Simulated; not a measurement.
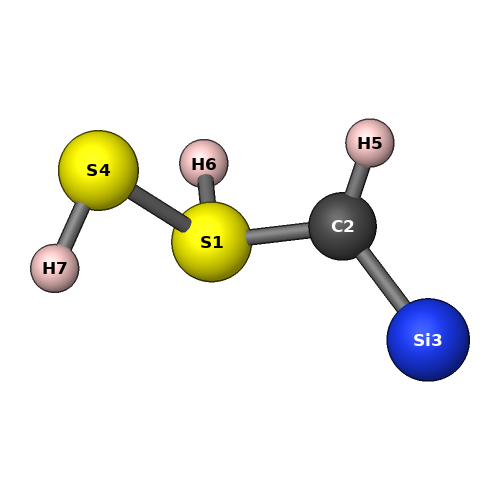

The questions are on Mulliken charges. The species has charge +1 and is a spin singlet. Computed geometry: PBE0-D4/def2-TZVP optimisation. No frequency run is at hand to confirm it as a minimum. Level of theory: RKS PBE0-D4/def2-TZVP.

Give the Mulliken charges atom by atom.

```
atom  value (e)
  S1       0.19
  C2      −0.34
 Si3       0.52
  S4      −0.04
  H5       0.21
  H6       0.24
  H7       0.22
```

Mulliken values depend strongly on the basis set and can even reverse the polarity of a bond.

Run time: the PBE0-D4/def2-TZVP run behind this (7 atoms in its input) took 53 s of wall time on 2 threads of Arm Neoverse V1. The host was shared with other jobs. The program was a development build.
